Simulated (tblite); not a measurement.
## Geometry relaxation, with input and output: BSiO2F4 (charge −1)

The run: geometry relaxation of BSiO2F4, charge −1, SMILES F[B-]1(F)O[Si](F)(F)O1. Method and program: GFN2-xTB geometry optimisation, gas phase (tblite 0.8.0).

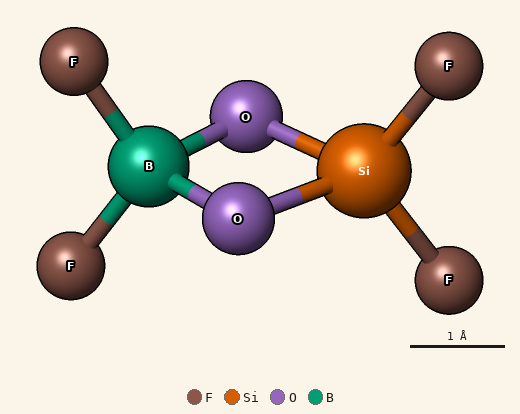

The starting structure (ball-and-stick view, seen at a tilt). Bond lengths as drawn: B–F 1.45 to 1.48 Å, B–O 1.46 to 1.49 Å, F–Si 1.66 to 1.68 Å and O–Si 1.68 to 1.71 Å.

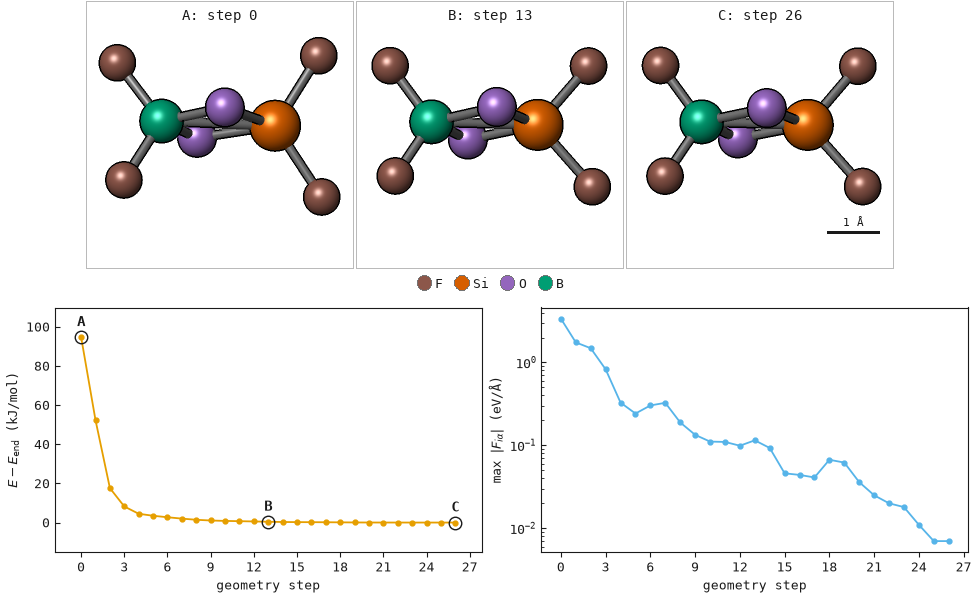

Frames of the relaxation (ball-and-stick view, seen at a tilt) above the curves, on which the letters mark them (steps are counted from 0).

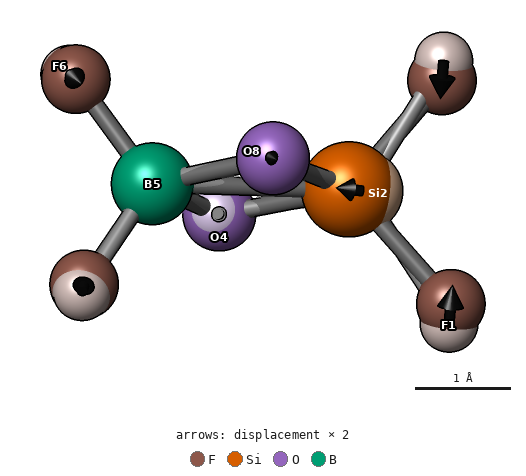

Start (faint) and end (solid) with the displacements as black arrows, magnified 2 times (ball-and-stick view, seen at a tilt). The two geometries are laid on each other by the best rigid fit. After 26 geometry steps the energy has fallen by 94.7 kJ/mol. Largest force component: 3.4 eV/Å at the start, 0.007 eV/Å at the end. The largest moves after the best rigid fit, 0.21 Å, are those of F1 and F3. By element the largest moves are F 0.21 Å, Si 0.15 Å, O 0.08 Å, B 0.03 Å. Among the contacts that change: Si2–B5 2.300 → 2.139 Å, B5–F7 1.481 → 1.368 Å, Si2–O8 1.707 → 1.601 Å, B5–F6 1.450 → 1.368 Å. Among the angles that change: F1–Si2–F3 114.2° → 98.0°, O4–Si2–O8 79.7° → 91.3°, F3–Si2–B5 122.1° → 131.0°. (Atoms are counted from 1 in the order of the input.)

The input and output of the run follow.

### The input
```
{"job": {"kind": "relax", "xc": "GFN2-xTB", "basis": "xTB"}, "charge": -1, "multiplicity": 1}
F      2.489555     0.027517     0.013131
Si     0.940394     0.633663     0.033846
F      0.837319     2.244949     0.493027
O      0.022722     0.134823    -1.280351
B     -0.926284    -0.630050    -0.423917
F     -2.250627    -0.078246    -0.631488
F     -0.882841    -2.089402    -0.671905
O     -0.261654    -0.279286     0.830607
```

The first line tells a small driver script what to run in tblite; the rest is the geometry in Å.

Run as:
```bash
OMP_NUM_THREADS=1 python <driver script> task.json out
```

### The program's output
```
step      E/eV     max force
  0    -833.16381    3.957
  1    -833.60310    1.783
  2    -833.96312    1.750
  3    -834.06017    1.097
  4    -834.09885    0.414
  5    -834.10936    0.256
  6    -834.11723    0.392
  7    -834.12444    0.426
  8    -834.13064    0.248
  9    -834.13445    0.167
 10    -834.13663    0.143
 11    -834.13807    0.116
 12    -834.13950    0.111
 13    -834.14109    0.121
 14    -834.14240    0.100
 15    -834.14307    0.062
 16    -834.14338    0.049
 17    -834.14370    0.054
 18    -834.14423    0.075
 19    -834.14479    0.074
 20    -834.14511    0.045
 21    -834.14523    0.026
 22    -834.14528    0.022
 23    -834.14533    0.020
 24    -834.14535    0.011
 25    -834.14536    0.008
 26    -834.14536    0.007
```

### Trajectory as extended XYZ (Å, eV, eV/Å), 26 of the 27 frames kept, from step=0 to step=26
```
8
Properties=species:S:1:pos:R:3:forces:R:3 step=0 energy=-833.16381
F     2.4896    0.0275    0.0131   -1.2760   0.9880   0.2100
Si    0.9404    0.6337    0.0338   -3.3790  -1.9810  -0.5620
F     0.8373    2.2449    0.4930    0.6320  -1.6420  -0.5120
O     0.0227    0.1348   -1.2804    1.8740   1.0690  -0.0720
B    -0.9263   -0.6301   -0.4239   -0.4150  -0.4400  -0.6350
F    -2.2506   -0.0782   -0.6315    1.3600  -1.0620   0.4750
F    -0.8828   -2.0894   -0.6719   -0.3620   2.0480   0.2490
O    -0.2617   -0.2793    0.8306    1.5650   1.0200   0.8470
8
Properties=species:S:1:pos:R:3:forces:R:3 step=1 energy=-833.60310
F     2.4713    0.0416    0.0161   -1.4090   0.9160   0.1910
Si    0.8921    0.6054    0.0258   -1.2070  -0.7310   0.0820
F     0.8463    2.2215    0.4857    0.5020  -1.5800  -0.5070
O     0.0495    0.1501   -1.2814    0.7720   0.4300  -0.8330
B    -0.9322   -0.6363   -0.4330    0.0230  -0.1750  -0.3340
F    -2.2312   -0.0934   -0.6247    1.1170  -0.8900   0.4000
F    -0.8880   -2.0601   -0.6683   -0.3100   1.7460   0.1860
O    -0.2393   -0.2647    0.8427    0.5130   0.2850   0.8170
8
Properties=species:S:1:pos:R:3:forces:R:3 step=2 energy=-833.96312
F     2.4167    0.0783    0.0238   -0.9750   0.5920   0.1870
Si    0.8294    0.5678    0.0246    1.4850   0.9090   0.1800
F     0.8670    2.1587    0.4657    0.3200  -0.8810  -0.3140
O     0.0876    0.1715   -1.3090   -0.5620  -0.3860  -1.2440
B    -0.9343   -0.6451   -0.4482    0.9140   0.7250   0.0780
F    -2.1854   -0.1297   -0.6084    0.0430  -0.2090   0.2220
F    -0.9006   -1.9892   -0.6606   -0.0810   0.1630  -0.0580
O    -0.2118   -0.2484    0.8751   -1.1450  -0.9140   0.9490
8
Properties=species:S:1:pos:R:3:forces:R:3 step=3 energy=-834.06017
F     2.3937    0.0934    0.0279   -0.4160   0.4020   0.1810
Si    0.8320    0.5699    0.0244    0.1670  -0.0340   0.0250
F     0.8758    2.1349    0.4577    0.3120  -0.3030  -0.1640
O     0.0902    0.1720   -1.3289   -0.3110  -0.2690  -0.2630
B    -0.9230   -0.6369   -0.4509    0.8270   0.6990   0.1770
F    -2.1761   -0.1396   -0.6021   -0.1680   0.0060   0.1710
F    -0.9041   -1.9736   -0.6599    0.0280  -0.1840  -0.1250
O    -0.2198   -0.2561    0.8947   -0.4400  -0.3180  -0.0030
8
Properties=species:S:1:pos:R:3:forces:R:3 step=4 energy=-834.09885
F     2.3744    0.1092    0.0335    0.0540   0.2100   0.1700
Si    0.8274    0.5644    0.0238   -0.3280  -0.2460  -0.0590
F     0.8867    2.1169    0.4504    0.2690   0.0450  -0.0710
O     0.0891    0.1691   -1.3407   -0.1720  -0.1780   0.1560
B    -0.9030   -0.6208   -0.4495    0.2380   0.2070   0.0560
F    -2.1731   -0.1453   -0.5953   -0.0480   0.0890   0.1660
F    -0.9056   -1.9672   -0.6617    0.1270  -0.0580  -0.1040
O    -0.2273   -0.2624    0.9024   -0.1390  -0.0700  -0.3150
8
Properties=species:S:1:pos:R:3:forces:R:3 step=5 energy=-834.10936
F     2.3693    0.1176    0.0381    0.1240   0.1500   0.1580
Si    0.8217    0.5598    0.0227   -0.2170  -0.1160  -0.0280
F     0.8946    2.1117    0.4468    0.2270   0.0650  -0.0650
O     0.0857    0.1652   -1.3426   -0.1130  -0.1170   0.1370
B    -0.8939   -0.6134   -0.4485   -0.1090  -0.0740  -0.0280
F    -2.1724   -0.1458   -0.5903    0.0190   0.0980   0.1580
F    -0.9039   -1.9652   -0.6638    0.1470   0.0230  -0.0900
O    -0.2325   -0.2660    0.9005   -0.0780  -0.0280  -0.2420
8
Properties=species:S:1:pos:R:3:forces:R:3 step=6 energy=-834.11723
F     2.3678    0.1265    0.0445    0.0870   0.1170   0.1420
Si    0.8157    0.5558    0.0218   -0.0070   0.0300  -0.0020
F     0.9045    2.1091    0.4429    0.1770   0.0310  -0.0710
O     0.0805    0.1599   -1.3423   -0.0440  -0.0400   0.0350
B    -0.8901   -0.6099   -0.4485   -0.3030  -0.2360  -0.0780
F    -2.1715   -0.1442   -0.5836    0.0090   0.0890   0.1330
F    -0.8997   -1.9635   -0.6671    0.1240   0.0240  -0.0900
O    -0.2386   -0.2698    0.8952   -0.0430  -0.0160  -0.0690
8
Properties=species:S:1:pos:R:3:forces:R:3 step=7 energy=-834.12444
F     2.3683    0.1369    0.0533    0.0280   0.0850   0.1220
Si    0.8108    0.5529    0.0210    0.1300   0.1080   0.0110
F     0.9171    2.1077    0.4380    0.1210  -0.0050  -0.0760
O     0.0745    0.1541   -1.3412    0.0320   0.0430  -0.0660
B    -0.8919   -0.6107   -0.4496   -0.3260  -0.2620  -0.0810
F    -2.1714   -0.1405   -0.5750   -0.0540   0.0560   0.0910
F    -0.8933   -1.9626   -0.6722    0.0580  -0.0310  -0.1000
O    -0.2455   -0.2739    0.8887    0.0100   0.0050   0.1000
8
Properties=species:S:1:pos:R:3:forces:R:3 step=8 energy=-834.13064
F     2.3698    0.1480    0.0638   -0.0130   0.0470   0.1000
Si    0.8079    0.5515    0.0202    0.1420   0.0970   0.0060
F     0.9312    2.1071    0.4322    0.0670  -0.0160  -0.0750
O     0.0694    0.1494   -1.3407    0.0770   0.0990  -0.1060
B    -0.8987   -0.6156   -0.4518   -0.1890  -0.1550  -0.0400
F    -2.1733   -0.1357   -0.5654   -0.1190  -0.0010   0.0420
F    -0.8864   -1.9635   -0.6791   -0.0300  -0.0960  -0.1070
O    -0.2513   -0.2772    0.8838    0.0650   0.0260   0.1800
8
Properties=species:S:1:pos:R:3:forces:R:3 step=9 energy=-834.13445
F     2.3710    0.1559    0.0724   -0.0150   0.0140   0.0830
Si    0.8073    0.5514    0.0196    0.0710   0.0370  -0.0050
F     0.9414    2.1069    0.4271    0.0320   0.0020  -0.0680
O     0.0676    0.1481   -1.3415    0.0630   0.0960  -0.0660
B    -0.9059   -0.6210   -0.4537   -0.0240  -0.0220   0.0090
F    -2.1768   -0.1327   -0.5584   -0.1220  -0.0590   0.0110
F    -0.8826   -1.9661   -0.6856   -0.0900  -0.0980  -0.0990
O    -0.2535   -0.2786    0.8831    0.0860   0.0290   0.1340
8
Properties=species:S:1:pos:R:3:forces:R:3 step=10 energy=-834.13663
F     2.3715    0.1605    0.0788    0.0050  -0.0110   0.0730
Si    0.8076    0.5516    0.0191    0.0080  -0.0060  -0.0090
F     0.9478    2.1069    0.4230    0.0140   0.0290  -0.0590
O     0.0679    0.1494   -1.3429    0.0170   0.0620  -0.0010
B    -0.9103   -0.6245   -0.4545    0.0680   0.0520   0.0350
F    -2.1808   -0.1323   -0.5543   -0.0730  -0.0970   0.0020
F    -0.8823   -1.9690   -0.6911   -0.1110  -0.0450  -0.0780
O    -0.2527   -0.2786    0.8849    0.0720   0.0150   0.0380
8
Properties=species:S:1:pos:R:3:forces:R:3 step=11 energy=-834.13807
F     2.3717    0.1631    0.0841    0.0240  -0.0280   0.0640
Si    0.8081    0.5519    0.0187   -0.0140  -0.0140  -0.0050
F     0.9518    2.1071    0.4193    0.0030   0.0480  -0.0530
O     0.0685    0.1515   -1.3440   -0.0270   0.0240   0.0460
B    -0.9121   -0.6259   -0.4546    0.0850   0.0640   0.0360
F    -2.1843   -0.1343   -0.5518   -0.0130  -0.1100   0.0040
F    -0.8844   -1.9710   -0.6958   -0.1010   0.0220  -0.0520
O    -0.2507   -0.2783    0.8871    0.0430  -0.0070  -0.0410
8
Properties=species:S:1:pos:R:3:forces:R:3 step=12 energy=-834.13950
F     2.3721    0.1651    0.0906    0.0340  -0.0410   0.0540
Si    0.8088    0.5522    0.0183   -0.0070  -0.0020   0.0050
F     0.9558    2.1081    0.4145   -0.0080   0.0550  -0.0480
O     0.0687    0.1541   -1.3444   -0.0620  -0.0070   0.0710
B    -0.9125   -0.6264   -0.4540    0.0610   0.0430   0.0220
F    -2.1877   -0.1386   -0.5492    0.0430  -0.0990   0.0120
F    -0.8886   -1.9723   -0.7014   -0.0700   0.0830  -0.0230
O    -0.2481   -0.2782    0.8887    0.0100  -0.0320  -0.0930
8
Properties=species:S:1:pos:R:3:forces:R:3 step=14 energy=-834.14240
F     2.3750    0.1675    0.1085    0.0050  -0.0480   0.0270
Si    0.8115    0.5539    0.0179    0.0260   0.0270   0.0190
F     0.9646    2.1135    0.4007   -0.0300   0.0290  -0.0410
O     0.0649    0.1591   -1.3419   -0.0510  -0.0120   0.0350
B    -0.9114   -0.6260   -0.4522   -0.0250  -0.0220  -0.0210
F    -2.1932   -0.1523   -0.5421    0.0680  -0.0080   0.0290
F    -0.9003   -1.9709   -0.7153    0.0270   0.0930   0.0220
O    -0.2426   -0.2808    0.8872   -0.0200  -0.0590  -0.0700
8
Properties=species:S:1:pos:R:3:forces:R:3 step=15 energy=-834.14307
F     2.3761    0.1671    0.1140   -0.0160  -0.0420   0.0200
Si    0.8127    0.5548    0.0182    0.0140   0.0140   0.0130
F     0.9663    2.1159    0.3962   -0.0320   0.0110  -0.0400
O     0.0625    0.1599   -1.3401   -0.0140   0.0140  -0.0010
B    -0.9113   -0.6260   -0.4520   -0.0240  -0.0160  -0.0230
F    -2.1935   -0.1558   -0.5395    0.0280   0.0280   0.0280
F    -0.9026   -1.9689   -0.7186    0.0460   0.0370   0.0170
O    -0.2418   -0.2829    0.8848   -0.0010  -0.0450  -0.0160
8
Properties=species:S:1:pos:R:3:forces:R:3 step=16 energy=-834.14338
F     2.3764    0.1660    0.1162   -0.0250  -0.0360   0.0180
Si    0.8131    0.5552    0.0185   -0.0040  -0.0030   0.0060
F     0.9663    2.1171    0.3939   -0.0310   0.0020  -0.0380
O     0.0613    0.1603   -1.3392    0.0080   0.0300  -0.0170
B    -0.9115   -0.6262   -0.4523   -0.0060   0.0020  -0.0140
F    -2.1931   -0.1562   -0.5380   -0.0030   0.0390   0.0240
F    -0.9023   -1.9677   -0.7194    0.0440  -0.0060   0.0060
O    -0.2416   -0.2846    0.8833    0.0160  -0.0290   0.0160
8
Properties=species:S:1:pos:R:3:forces:R:3 step=17 energy=-834.14370
F     2.3761    0.1643    0.1186   -0.0280  -0.0280   0.0160
Si    0.8133    0.5554    0.0189   -0.0220  -0.0190  -0.0030
F     0.9656    2.1183    0.3910   -0.0270  -0.0040  -0.0340
O     0.0603    0.1613   -1.3388    0.0210   0.0400  -0.0250
B    -0.9118   -0.6262   -0.4529    0.0160   0.0210  -0.0010
F    -2.1927   -0.1559   -0.5362   -0.0250   0.0410   0.0180
F    -0.9011   -1.9666   -0.7199    0.0350  -0.0400  -0.0080
O    -0.2412   -0.2867    0.8821    0.0290  -0.0100   0.0370
8
Properties=species:S:1:pos:R:3:forces:R:3 step=18 energy=-834.14423
F     2.3748    0.1609    0.1235   -0.0270  -0.0170   0.0130
Si    0.8133    0.5555    0.0195   -0.0390  -0.0360  -0.0140
F     0.9641    2.1201    0.3850   -0.0210  -0.0110  -0.0240
O     0.0589    0.1640   -1.3385    0.0270   0.0400  -0.0240
B    -0.9120   -0.6259   -0.4539    0.0420   0.0390   0.0170
F    -2.1924   -0.1549   -0.5325   -0.0390   0.0360   0.0080
F    -0.8987   -1.9651   -0.7213    0.0200  -0.0670  -0.0270
O    -0.2395   -0.2906    0.8811    0.0380   0.0160   0.0510
8
Properties=species:S:1:pos:R:3:forces:R:3 step=19 energy=-834.14479
F     2.3727    0.1565    0.1304   -0.0180  -0.0070   0.0080
Si    0.8129    0.5552    0.0201   -0.0390  -0.0360  -0.0200
F     0.9620    2.1220    0.3766   -0.0140  -0.0150  -0.0120
O     0.0577    0.1682   -1.3388    0.0150   0.0250  -0.0120
B    -0.9117   -0.6251   -0.4549    0.0490   0.0360   0.0300
F    -2.1924   -0.1538   -0.5274   -0.0280   0.0230  -0.0010
F    -0.8958   -1.9639   -0.7239    0.0040  -0.0620  -0.0400
O    -0.2367   -0.2952    0.8809    0.0310   0.0360   0.0460
8
Properties=species:S:1:pos:R:3:forces:R:3 step=20 energy=-834.14511
F     2.3707    0.1537    0.1354   -0.0060  -0.0030   0.0030
Si    0.8122    0.5547    0.0202   -0.0180  -0.0190  -0.0170
F     0.9606    2.1228    0.3705   -0.0100  -0.0120  -0.0020
O     0.0571    0.1715   -1.3394   -0.0050   0.0020   0.0020
B    -0.9109   -0.6242   -0.4551    0.0290   0.0130   0.0280
F    -2.1927   -0.1532   -0.5240   -0.0010   0.0100  -0.0030
F    -0.8942   -1.9636   -0.7265   -0.0010  -0.0270  -0.0360
O    -0.2343   -0.2977    0.8818    0.0110   0.0360   0.0250
8
Properties=species:S:1:pos:R:3:forces:R:3 step=21 energy=-834.14523
F     2.3700    0.1530    0.1368    0.0010  -0.0050   0.0010
Si    0.8119    0.5543    0.0199    0.0000  -0.0020  -0.0100
F     0.9601    2.1225    0.3688   -0.0080  -0.0060   0.0000
O     0.0569    0.1725   -1.3397   -0.0140  -0.0100   0.0060
B    -0.9102   -0.6239   -0.4546    0.0080  -0.0060   0.0190
F    -2.1927   -0.1531   -0.5231    0.0160   0.0040   0.0000
F    -0.8940   -1.9638   -0.7279    0.0020   0.0010  -0.0250
O    -0.2334   -0.2977    0.8828   -0.0040   0.0240   0.0090
8
Properties=species:S:1:pos:R:3:forces:R:3 step=22 energy=-834.14528
F     2.3697    0.1528    0.1371    0.0030  -0.0060   0.0000
Si    0.8118    0.5541    0.0196    0.0090   0.0060  -0.0040
F     0.9599    2.1222    0.3686   -0.0070  -0.0010   0.0000
O     0.0567    0.1725   -1.3398   -0.0140  -0.0140   0.0050
B    -0.9098   -0.6239   -0.4541   -0.0050  -0.0140   0.0100
F    -2.1925   -0.1529   -0.5230    0.0200   0.0010   0.0030
F    -0.8940   -1.9640   -0.7289    0.0040   0.0150  -0.0150
O    -0.2333   -0.2969    0.8834   -0.0100   0.0120   0.0010
8
Properties=species:S:1:pos:R:3:forces:R:3 step=23 energy=-834.14533
F     2.3696    0.1525    0.1373    0.0030  -0.0060  -0.0010
Si    0.8118    0.5540    0.0192    0.0110   0.0090   0.0010
F     0.9594    2.1220    0.3683   -0.0050   0.0020   0.0000
O     0.0562    0.1723   -1.3397   -0.0060  -0.0120   0.0020
B    -0.9095   -0.6241   -0.4533   -0.0110  -0.0130   0.0010
F    -2.1919   -0.1527   -0.5228    0.0140  -0.0010   0.0060
F    -0.8938   -1.9640   -0.7300    0.0050   0.0180  -0.0060
O    -0.2333   -0.2961    0.8839   -0.0100   0.0020  -0.0030
8
Properties=species:S:1:pos:R:3:forces:R:3 step=24 energy=-834.14535
F     2.3696    0.1519    0.1376    0.0010  -0.0040  -0.0010
Si    0.8118    0.5540    0.0190    0.0060   0.0060   0.0020
F     0.9589    2.1221    0.3679   -0.0030   0.0030   0.0000
O     0.0557    0.1720   -1.3395    0.0030  -0.0080  -0.0010
B    -0.9094   -0.6243   -0.4529   -0.0070  -0.0050  -0.0020
F    -2.1913   -0.1524   -0.5224    0.0040  -0.0020   0.0060
F    -0.8933   -1.9637   -0.7309    0.0030   0.0110  -0.0010
O    -0.2334   -0.2957    0.8841   -0.0060  -0.0020  -0.0030
8
Properties=species:S:1:pos:R:3:forces:R:3 step=25 energy=-834.14536
F     2.3695    0.1516    0.1379    0.0000  -0.0020  -0.0020
Si    0.8119    0.5541    0.0190    0.0010   0.0020   0.0020
F     0.9586    2.1222    0.3676   -0.0010   0.0020   0.0000
O     0.0556    0.1719   -1.3394    0.0070  -0.0040  -0.0020
B    -0.9094   -0.6244   -0.4528   -0.0020   0.0010  -0.0020
F    -2.1911   -0.1522   -0.5221   -0.0030  -0.0020   0.0050
F    -0.8930   -1.9634   -0.7312    0.0010   0.0030  -0.0010
O    -0.2335   -0.2957    0.8841   -0.0030   0.0000  -0.0010
8
Properties=species:S:1:pos:R:3:forces:R:3 step=26 energy=-834.14536
F     2.3695    0.1514    0.1380   -0.0010  -0.0010  -0.0010
Si    0.8119    0.5541    0.0190   -0.0010  -0.0010   0.0010
F     0.9585    2.1223    0.3674   -0.0010   0.0010   0.0000
O     0.0557    0.1718   -1.3394    0.0070  -0.0030  -0.0010
B    -0.9095   -0.6244   -0.4528    0.0010   0.0030  -0.0010
F    -2.1911   -0.1522   -0.5218   -0.0040  -0.0010   0.0040
F    -0.8929   -1.9633   -0.7313    0.0000  -0.0010  -0.0020
O    -0.2335   -0.2958    0.8840   -0.0010   0.0010   0.0000
```

### Results in brief

```json
{"quantity": "outcome", "value": "converged"}
{"quantity": "total energy", "value": "−834.1454 eV"}
{"quantity": "hardware", "value": "1 CPU thread, shared host"}
{"quantity": "peak memory", "value": "0.18 GiB"}
```

Run time: the GFN2-xTB geometry optimisation behind this (8 atoms in its input) took 0.39 s (wall time) on one thread of Intel Xeon 6975P-C. The machine was shared with other jobs.
